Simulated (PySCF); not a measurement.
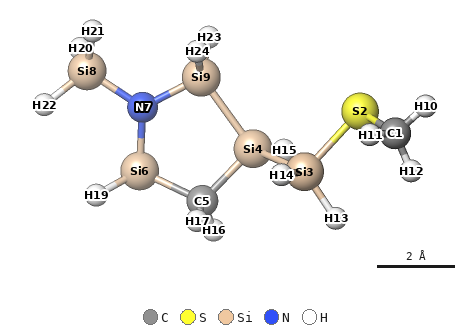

The structure (ball-and-stick view, seen at a tilt; atoms are numbered from 1 in the order of the input).

## C₂H₁₅NSSi₅: NMR shielding calculation

- system: C₂H₁₅NSSi₅
- method: GIAO PBE0/6-31G* NMR shielding, non-relativistic, gas phase (PySCF 2.14.0)

The geometry comes from this level: GFN2-xTB. Figures and captions count atoms from 1; the log counts them from 0 in places.

Log
```
coarse grid: 22280 points
cycle   1  E = -1984.7486744222  dE =  5.692e-01  |g| = 5.800e-01  |ddm| = 4.369e+00
cycle   2  E = -1984.6551343331  dE =  9.354e-02  |g| = 8.382e-01  |ddm| = 1.418e+00
cycle   3  E = -1984.8298594766  dE = -1.747e-01  |g| = 1.073e-01  |ddm| = 9.347e-01
cycle   4  E = -1984.8325131582  dE = -2.654e-03  |g| = 3.849e-02  |ddm| = 1.591e-01
cycle   5  E = -1984.8329022400  dE = -3.891e-04  |g| = 9.633e-03  |ddm| = 4.794e-02
cycle   6  E = -1984.8329304907  dE = -2.825e-05  |g| = 2.124e-03  |ddm| = 1.567e-02
cycle   7  E = -1984.8329318889  dE = -1.398e-06  |g| = 4.199e-04  |ddm| = 3.458e-03
final grid: 185368 points
cycle   8  E = -1984.7072101623  dE = -1.368e-05  |g| = 8.641e-03  |ddm| = 2.289e-02
cycle   9  E = -1984.7071907402  dE =  1.942e-05  |g| = 1.235e-02  |ddm| = 1.970e-02
cycle  10  E = -1984.7072293217  dE = -3.858e-05  |g| = 1.075e-03  |ddm| = 1.228e-02
cycle  11  E = -1984.7072296119  dE = -2.902e-07  |g| = 2.237e-04  |ddm| = 1.272e-03
cycle  12  E = -1984.7072296244  dE = -1.253e-08  |g| = 5.867e-05  |ddm| = 3.271e-04
cycle  13  E = -1984.7072296255  dE = -1.053e-09  |g| = 1.851e-05  |ddm| = 9.406e-05
cycle  14  E = -1984.7072296256  dE = -9.823e-11  |g| = 3.621e-06  |ddm| = 2.605e-05
```

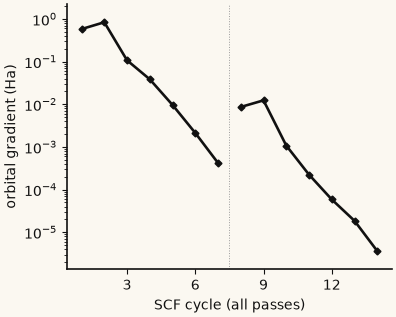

Convergence of the self-consistent field: orbital gradient against the SCF cycle. The dotted line marks the change from a coarse to the final integration grid. The first 7 cycles use a coarse grid, the final grid takes over at cycle 8, and the field converges after 14 cycles in all.

```
converged SCF energy = -1984.7072296256

GIAO shielding tensors (ppm)
atom      isotropic    diamagn.    paramagn.     s11        s22        s33       span
  0 C      178.919     251.451     -72.531    167.335    169.243    200.179     32.843
  1 S      755.660    1059.266    -303.606    653.352    664.465    949.162    295.809
  2 Si     432.347     882.144    -449.797    389.683    408.931    498.427    108.744
  3 Si     466.447     883.680    -417.233    419.612    470.895    508.833     89.221
  4 C      204.121     251.582     -47.461    190.902    206.684    214.776     23.874
  5 Si     407.371     884.009    -476.638    332.251    420.407    469.454    137.203
  6 N      262.284     321.002     -58.718    235.885    260.659    290.307     54.423
  7 Si     437.969     881.268    -443.299    404.980    408.392    500.534     95.554
  8 Si     423.337     884.477    -461.140    364.128    404.951    500.932    136.803
  9 H       30.396      29.237       1.159     24.424     27.290     39.472     15.048
 10 H       30.471      29.831       0.641     24.873     28.815     37.726     12.854
 11 H       30.541      28.546       1.995     24.998     28.672     37.955     12.957
 12 H       27.506      30.760      -3.254     23.298     26.618     32.601      9.303
 13 H       27.665      32.365      -4.700     23.890     26.956     32.150      8.259
 14 H       27.890      31.373      -3.483     24.135     26.189     33.346      9.211
 15 H       32.213      30.525       1.688     26.254     29.056     41.329     15.075
 16 H       32.243      32.816      -0.573     25.906     30.949     39.873     13.967
 17 H       27.166      30.118      -2.952     22.661     25.406     33.432     10.772
 18 H       26.935      31.175      -4.240     22.709     25.588     32.509      9.801
 19 H       27.252      27.712      -0.460     23.366     24.920     33.470     10.104
 20 H       27.265      29.159      -1.895     23.218     25.950     32.626      9.408
 21 H       27.198      28.411      -1.213     23.086     25.794     32.715      9.630
 22 H       27.036      31.465      -4.429     22.727     25.797     32.584      9.857
 23 H       27.069      33.266      -6.197     22.961     26.159     32.088      9.127
```

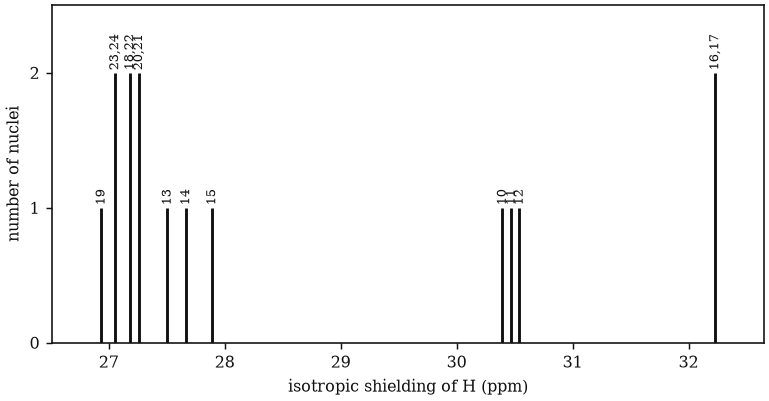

Isotropic shieldings of the hydrogen nuclei in this fixed geometry, labelled by atom number; shielding grows to the right, so chemical shift grows to the left. The least shielded is H19 (26.9 ppm), the most shielded H17 (32.2 ppm).

This output came from the following input.

Input
```
{"job": {"xc": "PBE0", "basis": "6-31G*", "kind": "nmr", "pop": false}, "charge": 0, "multiplicity": 1}
C      5.053011     0.933168    -0.180890
S      3.496406     0.783258    -1.107009
Si     2.392542    -0.513301     0.213609
Si     0.310891    -0.755529    -0.756938
C     -0.715009    -1.884070     0.400579
Si    -2.523325    -1.310610     0.393843
N     -2.495137     0.368918    -0.079931
Si    -3.942283     1.316198     0.106467
Si    -1.132134     1.042879    -0.958915
H      5.716639     1.553402    -0.773702
H      4.859803     1.403284     0.778284
H      5.487833    -0.051385    -0.040246
H      3.272030    -1.680058     0.377251
H      2.475158     0.153992     1.521417
H      0.462928    -1.497636    -2.031863
H     -0.657340    -2.929684     0.110402
H     -0.328746    -1.834416     1.417934
H     -3.317159    -2.084700    -0.570529
H     -3.118574    -1.402673     1.730113
H     -4.790144     1.168233    -1.079598
H     -3.531248     2.707978     0.274371
H     -4.643565     0.827974     1.290749
H     -1.587905     1.413406    -2.307615
H     -0.756405     2.291136    -0.280065
```

The first line tells a small driver script what to run in PySCF; the rest is the geometry in Å.

Launched with:
```bash
OMP_NUM_THREADS=1 python <driver script> task.json out
```

Key numbers

```csv
quantity,value
outcome,converged
total energy,−1984.707230 hartree
HOMO,−6.55 eV
LUMO,−0.73 eV
dipole moment,1.91 D
"isotropic shielding, C",178.9 to 204.1 ppm
"isotropic shielding, S",755.7 ppm
"isotropic shielding, Si",407.4 to 466.4 ppm
"isotropic shielding, N",262.3 ppm
"isotropic shielding, H",26.9 to 32.2 ppm
hardware,"1 CPU thread, shared host"
wall time,40 s
peak memory,0.98 GiB
```

Hardware used: one thread of Arm Neoverse V1. The machine was shared with other jobs.
